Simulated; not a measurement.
## BaTiO3: geometry relaxation (part 1 of 2)

BaTiO3 (Pm-3m, 5 atoms in the cell), computed with DFT PBEsol, scalar-relativistic, plane waves, PAW, no spin polarisation.

The structure was built on a prototype by a generator; it need not be a known phase. It belongs to a series of runs on one base structure; here: Ce -> Ti on all its sites, cell and atoms relaxed. Figures and captions count atoms from 1; the log counts them from 0 in places.

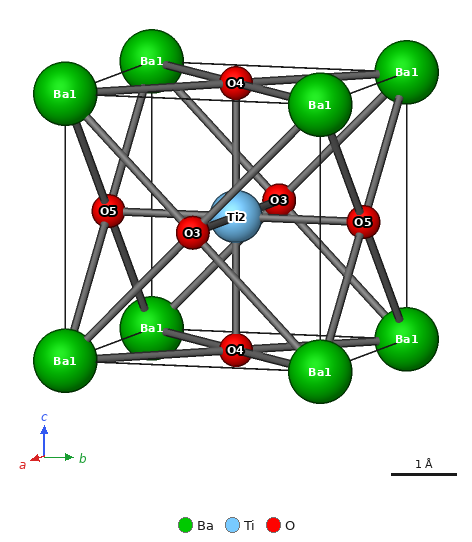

Fig. 1: The starting structure (ball-and-stick view of the cell of the calculation, seen slightly off an axis; atoms are numbered from 1 in the order of the input).

### Summary

```tsv
quantity	value
outcome	converged
space group (tolerance 0.01 Å)	Pm-3m (221)
electrons treated	40
free energy	−10027.4619 eV
Fermi energy	11.417 eV
gap on the k-point mesh	1.82 eV
pressure	−0.01 GPa
final volume	62.57 Å³
largest force (length of the vector) at the end	under 0.001 eV/Å
final cell	a = 3.970 Å, b = 3.970 Å, c = 3.970 Å, α = 90.00°, β = 90.00°, γ = 90.00°
hardware	8 threads of Arm Neoverse V1, 24 GiB of memory available, shared host
wall time	4.3 s (CPU time 23 s)
peak memory	0.47 GiB
```

### Input
```yaml
crystal:
  lattice:
    - [4.2030180732, 0.0, 0.0]
    - [0.0, 4.2030180732, 0.0]
    - [0.0, 0.0, 4.2030180732]
  atoms:
    - { symbol: Ba, position: [0.0, 0.0, 0.0] }
    - { symbol: Ti, position: [0.5, 0.5, 0.5] }
    - { symbol: O, position: [0.0, 0.5, 0.5] }
    - { symbol: O, position: [0.5, 0.5, 0.0] }
    - { symbol: O, position: [0.5, 0.0, 0.5] }
basis:
  ecutwfc: 420
kpoints:
  mp_grid: { grid: [6, 6, 6] }
hamiltonian:
  xc: pbesol
scf:
  occupations: { method: gaussian, width: 0.1 }
output:
  forces: true
  stress: true
  eigenvalues: true
relax:
  adjacent_minimum: "off"
  f_tol: 0.05
  max_steps: 50
  cell: { stress_tol: 0.5 }
```

Launched with:
```bash
dft run input.yaml --threads 8 --pin off --max-ram 14336MiB --backend cpu --events-out ev --progress --plain --runs-dir out
```

### Output
```
Engine: dft, aarch64-unknown-linux-gnu
Pseudopotentials: kind: paw
Pseudopotential: Ba, paw, valence charge 10, recommended cutoff 420 eV (normal), Ba.paw
Pseudopotential: Ti, paw, valence charge 12, recommended cutoff 420 eV (normal), Ti.paw
Pseudopotential: O, paw, valence charge 6, recommended cutoff 420 eV (normal), O.paw
Functional definition: PBEsol
  exchange = pbesol_x
  correlation = pbesol_c
Crystal: 5 atoms, lattice volume = 74.248 Å³
Basis set: ecut = 420 eV, 1419 PW (Γ), exchange–correlation on 60×60×60 points (8 copies of the dense FFT grid, shifted against one another)
Bands: 25, of which v1, the nominal top of the filled ones, is band 20 counted from 1 (19 counted from 0)
Symmetry: 48 space group operations
Space group: Pm-3m (ITA 221), of the structure as read, at distance tolerance 4.2e-5 Å
k-points: 20 of 216
Non-local potential: Ba, projectors of the file, l = 0: 3, l = 1: 2, l = 2: 2, l = 3: 2
Non-local potential: Ti, projectors of the file, l = 0: 3, l = 1: 2, l = 2: 3, l = 3: 1
Non-local potential: O, projectors of the file, l = 0: 2, l = 1: 2, l = 2: 1
PAW form: soft (Blöchl's): semilocal exchange-correlation on the pseudo side does not see the compensation charge
PAW frozen core: Ba, regenerated for the run's functional, and the local potential with it (the file was generated under x = pbe(κ = 0.804, μ = 0.2195149727645171), c = pbe(β = 0.06672455060314922))
PAW frozen core: Ti, regenerated for the run's functional, and the local potential with it (the file was generated under x = pbe(κ = 0.804, μ = 0.2195149727645171), c = pbe(β = 0.06672455060314922))
PAW frozen core: O, regenerated for the run's functional, and the local potential with it (the file was generated under x = pbe(κ = 0.804, μ = 0.2195149727645171), c = pbe(β = 0.06672455060314922))
PAW one-centre angular grid: Ba, 194 points (default); XC on 64 Gauss nodes
PAW one-centre angular grid: Ti, 590 points (default); XC on 64 Gauss nodes
PAW one-centre angular grid: O, 110 points (default); XC on 64 Gauss nodes
Initial density: superposition of atomic densities (neutral atoms: chi_scale 0, normalization atom), corrected by the library's trained network
Initial wavefunctions: pseudopotential atomic-orbital guess
Functional: x = pbesol(κ = 0.804, μ = 0.12345679012345678), c = pbesol(β = 0.046)
SCF iter   1: F=—  HF=-10026.607955 eV  |F-HF|=—  |Δ(HF+E_count)|=         —  Δρ=1.73e-2  dr2=2.07e-1  ethr=1.77e-3  ⟨swp⟩=6.0  Hψ=2443  notcnv=0
preconditioner: auto → Resta (q_TF=auto, 2.461 Å⁻¹)  ε∞=6.9  [insulator: Δε(μ)=1.270 eV  Ē_g=9.702 eV  σ=0.100 eV  W_gap=1.00  n_scr=18 (ndim 8)  ℏωp=23.6 eV  f_vac=0.001  D(μ)=0.00/eV (n_scr^D=0)  ε∞_Penn≈6.9]
SCF iter   2: F=—  HF=-10026.570656 eV  |F-HF|=—  |Δ(HF+E_count)|=   3.73e-2  Δρ=4.48e-3  dr2=1.99e-2  ethr=5.16e-4  ⟨swp⟩=2.5  Hψ=954  notcnv=0  defer=19
SCF iter   3: F=—  HF=-10026.568538 eV  |F-HF|=—  |Δ(HF+E_count)|=   2.12e-3  Δρ=1.59e-3  dr2=2.60e-3  ethr=4.97e-5  ⟨swp⟩=1.9  Hψ=512  notcnv=0  defer=20
SCF iter   4: F=—  HF=-10026.568251 eV  |F-HF|=—  |Δ(HF+E_count)|=   2.87e-4  Δρ=1.59e-4  dr2=2.03e-5  ethr=6.51e-6  ⟨swp⟩=2.0  Hψ=692  notcnv=0  defer=20
SCF iter   5: F=—  HF=-10026.568045 eV  |F-HF|=—  |Δ(HF+E_count)|=   2.06e-4  Δρ=2.90e-5  dr2=4.13e-7  ethr=5.07e-8  ⟨swp⟩=2.4  Hψ=881  notcnv=0  defer=20
SCF iter   6: F=-10026.568045 eV  HF=-10026.568045 eV  |F-HF|=3.46e-8  |Δ(HF+E_count)|=   5.12e-7  Δρ=5.91e-6  dr2=2.91e-8  ethr=2.50e-10  ⟨swp⟩=9.4  Hψ=2536  notcnv=0
SCF 1 converged in 6 iterations: F = -10026.568045 eV  dr2 = 2.91e-8
  greatest PAW one-centre occupation: 0.999 electrons in one spin orbital (limit 2), on the Ti atom at site 1 (counted from 0), in its partial waves of l = 0
relax step   1: F+E_penalty+E_count = -10026.56804512 eV  Δ(F+E_penalty+E_count) = +0.000e0 eV  max|allowed force component| = 3.100e-29 eV/Å  Δτ_max = 0.0000 Å  P = -20.910 GPa  Ω = 74.248 Å³  (6 SCF iters, dr2 threshold 1.00e-7 eV, accepted)
Crystal: 5 atoms, lattice volume = 63.910 Å³
Basis set: ecut = 420 eV, 1237 PW (Γ), exchange–correlation on 60×60×60 points (8 copies of the dense FFT grid, shifted against one another)
Initial density: handed on by an earlier stage of this run
Initial wavefunctions: those handed on with the density
iter 1 solved again at ethr=2.74e-4 eV; its pass at ethr=3.10e-3 eV (dr2=1.10e-1 eV) is discarded
SCF iter   1: F=—  HF=-10027.479748 eV  |F-HF|=—  |Δ(HF+E_count)|=         —  Δρ=1.44e-2  dr2=1.11e-1  ethr=2.74e-4  ⟨swp⟩=1.0  Hψ=2881  notcnv=0
preconditioner: auto → Resta (q_TF=auto, 2.523 Å⁻¹)  ε∞=5.8  [insulator: Δε(μ)=1.970 eV  Ē_g=12.006 eV  σ=0.100 eV  W_gap=1.00  n_scr=18 (ndim 8)  ℏωp=26.3 eV  f_vac=0.000  D(μ)=0.00/eV (n_scr^D=0)  ε∞_Penn≈5.8]
SCF iter   2: F=—  HF=-10027.465129 eV  |F-HF|=—  |Δ(HF+E_count)|=   1.46e-2  Δρ=5.62e-3  dr2=2.06e-2  ethr=2.74e-4  ⟨swp⟩=2.6  Hψ=839  notcnv=0
SCF iter   3: F=—  HF=-10027.463055 eV  |F-HF|=—  |Δ(HF+E_count)|=   2.07e-3  Δρ=1.59e-3  dr2=2.05e-3  ethr=5.16e-5  ⟨swp⟩=1.3  Hψ=532  notcnv=0
SCF iter   4: F=—  HF=-10027.462937 eV  |F-HF|=—  |Δ(HF+E_count)|=   1.18e-4  Δρ=3.11e-4  dr2=4.13e-5  ethr=5.14e-6  ⟨swp⟩=2.3  Hψ=747  notcnv=0
SCF iter   5: F=—  HF=-10027.462924 eV  |F-HF|=—  |Δ(HF+E_count)|=   1.29e-5  Δρ=4.98e-5  dr2=1.04e-6  ethr=1.03e-7  ⟨swp⟩=2.4  Hψ=883  notcnv=0
SCF iter   6: F=-10027.462924 eV  HF=-10027.462924 eV  |F-HF|=3.73e-8  |Δ(HF+E_count)|=   1.46e-7  Δρ=9.43e-6  dr2=5.70e-8  ethr=1.25e-9  ⟨swp⟩=7.0  Hψ=2485  notcnv=0
SCF 2 converged in 6 iterations: F = -10027.462924 eV  dr2 = 5.70e-8
relax step   2: F+E_penalty+E_count = -10027.46292438 eV  Δ(F+E_penalty+E_count) = -8.949e-1 eV  max|allowed force component| = 3.965e-29 eV/Å  Δτ_max = 0.0000 Å  P = -3.116 GPa  Ω = 63.910 Å³  energy of the carried Pulay correction = +3.701e-2 eV  (6 SCF iters, dr2 threshold 5.00e-7 eV, accepted)
Crystal: 5 atoms, lattice volume = 62.391 Å³
Basis set: ecut = 420 eV, 1213 PW (Γ), exchange–correlation on 60×60×60 points (8 copies of the dense FFT grid, shifted against one another)
iter 1 solved again at ethr=9.31e-6 eV; its pass at ethr=3.10e-3 eV (dr2=3.73e-3 eV) is discarded
SCF iter   1: F=—  HF=-10027.479544 eV  |F-HF|=—  |Δ(HF+E_count)|=         —  Δρ=2.79e-3  dr2=3.86e-3  ethr=9.31e-6  ⟨swp⟩=2.0  Hψ=2535  notcnv=0
preconditioner: auto → Resta (q_TF=auto, 2.533 Å⁻¹)  ε∞=5.9  [insulator: Δε(μ)=1.853 eV  Ē_g=12.041 eV  σ=0.100 eV  W_gap=1.00  n_scr=18 (ndim 8)  ℏωp=26.6 eV  f_vac=0.000  D(μ)=0.00/eV (n_scr^D=0)  ε∞_Penn≈5.9]
SCF iter   2: F=—  HF=-10027.478931 eV  |F-HF|=—  |Δ(HF+E_count)|=   6.14e-4  Δρ=9.49e-4  dr2=5.19e-4  ethr=9.31e-6  ⟨swp⟩=2.1  Hψ=675  notcnv=0
SCF iter   3: F=—  HF=-10027.478890 eV  |F-HF|=—  |Δ(HF+E_count)|=   4.13e-5  Δρ=2.99e-4  dr2=5.88e-5  ethr=1.30e-6  ⟨swp⟩=1.6  Hψ=606  notcnv=0
SCF iter   4: F=—  HF=-10027.478908 eV  |F-HF|=—  |Δ(HF+E_count)|=   1.85e-5  Δρ=4.74e-5  dr2=9.02e-7  ethr=1.47e-7  ⟨swp⟩=2.1  Hψ=694  notcnv=0
iter 5 did not close the SCF: its close was put off for the readings that it lacked (scf_convergence_deferred on its scf_iter line)
SCF iter   5: F=-10027.478908 eV  HF=-10027.478908 eV  |F-HF|=4.47e-9  |Δ(HF+E_count)|=   2.30e-7  Δρ=8.54e-6  dr2=2.99e-8  ethr=2.26e-9  ⟨swp⟩=2.0  Hψ=795  notcnv=0
SCF iter   6: F=-10027.478908 eV  HF=-10027.478908 eV  |F-HF|=6.55e-11  |Δ(HF+E_count)|=   3.65e-9  Δρ=1.31e-6  dr2=9.22e-10  ethr=7.47e-11  ⟨swp⟩=2.9  Hψ=1609  notcnv=0
SCF 3 converged in 6 iterations: F = -10027.478908 eV  dr2 = 9.22e-10
relax step   3: F+E_penalty+E_count = -10027.47890834 eV  Δ(F+E_penalty+E_count) = -1.598e-2 eV  max|allowed force component| = 7.868e-29 eV/Å  Δτ_max = 0.0000 Å  P = +1.084 GPa  Ω = 62.391 Å³  energy of the carried Pulay correction = +4.293e-2 eV  (6 SCF iters, dr2 threshold 5.00e-7 eV, accepted)
Crystal: 5 atoms, lattice volume = 62.776 Å³
iter 1 solved again at ethr=6.85e-7 eV; its pass at ethr=3.10e-3 eV (dr2=2.74e-4 eV) is discarded
SCF iter   1: F=—  HF=-10027.478690 eV  |F-HF|=—  |Δ(HF+E_count)|=         —  Δρ=7.32e-4  dr2=2.68e-4  ethr=6.85e-7  ⟨swp⟩=2.1  Hψ=2535  notcnv=0
preconditioner: auto → Resta (q_TF=auto, 2.531 Å⁻¹)  ε∞=5.9  [insulator: Δε(μ)=1.800 eV  Ē_g=11.978 eV  σ=0.100 eV  W_gap=1.00  n_scr=18 (ndim 8)  ℏωp=26.5 eV  f_vac=0.000  D(μ)=0.00/eV (n_scr^D=0)  ε∞_Penn≈5.9]
SCF iter   2: F=—  HF=-10027.478654 eV  |F-HF|=—  |Δ(HF+E_count)|=   3.60e-5  Δρ=2.46e-4  dr2=3.53e-5  ethr=6.71e-7  ⟨swp⟩=2.0  Hψ=671  notcnv=0
SCF iter   3: F=—  HF=-10027.478652 eV  |F-HF|=—  |Δ(HF+E_count)|=   2.94e-6  Δρ=7.83e-5  dr2=4.04e-6  ethr=8.81e-8  ⟨swp⟩=1.8  Hψ=593  notcnv=0
iter 4 did not close the SCF: its close was put off for the readings that it lacked (scf_convergence_deferred on its scf_iter line)
SCF iter   4: F=-10027.478652 eV  HF=-10027.478652 eV  |F-HF|=3.39e-9  |Δ(HF+E_count)|=   5.33e-9  Δρ=1.20e-5  dr2=6.29e-8  ethr=1.01e-8  ⟨swp⟩=2.4  Hψ=707  notcnv=0
iter 5 did not close the SCF: its close was put off for the readings that it lacked (scf_convergence_deferred on its scf_iter line)
SCF iter   5: F=-10027.478652 eV  HF=-10027.478652 eV  |F-HF|=1.09e-10  |Δ(HF+E_count)|=   1.47e-8  Δρ=1.73e-6  dr2=1.33e-9  ethr=1.57e-10  ⟨swp⟩=2.1  Hψ=809  notcnv=0
SCF iter   6: F=-10027.478652 eV  HF=-10027.478652 eV  |F-HF|=2.55e-11  |Δ(HF+E_count)|=  3.44e-10  Δρ=3.20e-7  dr2=4.91e-11  ethr=3.32e-12  ⟨swp⟩=1.9  Hψ=1542  notcnv=0
SCF 4 converged in 6 iterations: F = -10027.478652 eV  dr2 = 4.91e-11
relax step   4: F+E_penalty+E_count = -10027.47865155 eV  Δ(F+E_penalty+E_count) = +2.568e-4 eV  max|allowed force component| = 3.566e-29 eV/Å  Δτ_max = 0.0000 Å  P = -0.033 GPa  Ω = 62.776 Å³  energy of the carried Pulay correction = +4.142e-2 eV  (6 SCF iters, dr2 threshold 5.00e-7 eV, accepted)
Basis set: ecut = 420 eV, 1237 PW (Γ), exchange–correlation on 54×54×54 points (8 copies of the dense FFT grid, shifted against one another)
Initial wavefunctions: pseudopotential atomic-orbital guess (no wavefunctions were taken with the density)
iter 1 solved again at ethr=1.74e-7 eV; its pass at ethr=3.10e-3 eV (dr2=6.96e-5 eV) is discarded
SCF iter   1: F=—  HF=-10027.461758 eV  |F-HF|=—  |Δ(HF+E_count)|=         —  Δρ=8.21e-4  dr2=5.76e-5  ethr=1.74e-7  ⟨swp⟩=3.0  Hψ=3784  notcnv=0
preconditioner: auto → Resta (q_TF=auto, 2.531 Å⁻¹)  ε∞=5.9  [insulator: Δε(μ)=1.807 eV  Ē_g=11.982 eV  σ=0.100 eV  W_gap=1.00  n_scr=18 (ndim 8)  ℏωp=26.5 eV  f_vac=0.000  D(μ)=0.00/eV (n_scr^D=0)  ε∞_Penn≈5.9]
SCF iter   2: F=—  HF=-10027.461550 eV  |F-HF|=—  |Δ(HF+E_count)|=   2.08e-4  Δρ=4.00e-4  dr2=1.22e-5  ethr=1.44e-7  ⟨swp⟩=2.1  Hψ=794  notcnv=0
SCF iter   3: F=—  HF=-10027.461579 eV  |F-HF|=—  |Δ(HF+E_count)|=   2.87e-5  Δρ=7.46e-5  dr2=4.35e-7  ethr=3.06e-8  ⟨swp⟩=2.5  Hψ=841  notcnv=0
SCF iter   4: F=—  HF=-10027.461576 eV  |F-HF|=—  |Δ(HF+E_count)|=   3.03e-6  Δρ=3.87e-6  dr2=5.99e-9  ethr=1.09e-9  ⟨swp⟩=2.0  Hψ=830  notcnv=0
iter 5 did not close the SCF: its close was put off for the readings that it lacked (scf_convergence_deferred on its scf_iter line)
SCF iter   5: F=-10027.461576 eV  HF=-10027.461576 eV  |F-HF|=7.60e-10  |Δ(HF+E_count)|=   1.34e-9  Δρ=1.15e-6  dr2=1.25e-9  ethr=1.50e-11  ⟨swp⟩=2.3  Hψ=860  notcnv=0
SCF iter   6: F=-10027.461576 eV  HF=-10027.461576 eV  |F-HF|=1.27e-11  |Δ(HF+E_count)|=  9.46e-11  Δρ=1.54e-7  dr2=2.20e-11  ethr=3.11e-12  ⟨swp⟩=2.8  Hψ=1583  notcnv=0
SCF 5 converged in 6 iterations: F = -10027.461576 eV  dr2 = 2.20e-11
relax step   5: F+E_penalty+E_count = -10027.46157608 eV  Δ(F+E_penalty+E_count) = +1.708e-2 eV  max|allowed force component| = 2.724e-29 eV/Å  Δτ_max = 0.0000 Å  P = -0.606 GPa  Ω = 62.776 Å³  stress off target by 6.06e-1 GPa  SCF on the basis re-selected at this cell (its energy is not comparable with the rows above)  (6 SCF iters)
basis re-selected at this cell: Δ(F+E_penalty+E_count) = +1.708e-2 eV, ΔP = -0.572 GPa vs the last step (what re-selecting the basis moved, of the pressure what is left beyond the Pulay correction that the steps carried, after the strain that the cell walked since its last selection, with what the two solves' SCF thresholds leave and, on support functions, any second-order correction that the steps lacked; it is no measure of the basis error at this ecutwfc). The dense FFT grid was sized anew with the basis: this SCF ran on 27×27×27 points, the steps before it on 30×30×30, so part of this shift can come from that change (see relax.cell in the input reference). This SCF's stress stands 6.06e-1 GPa from its target on what of the cell is left free (relax.cell.stress_tol is 5.00e-1 GPa) and its largest allowed force component is 2.72e-29 eV/Å (relax.f_tol is 5.00e-2 eV/Å): not within both, so this SCF does not close the relaxation
Crystal: 5 atoms, lattice volume = 62.566 Å³
iter 1 solved again at ethr=2.15e-7 eV; its pass at ethr=3.10e-3 eV (dr2=8.61e-5 eV) is discarded
```
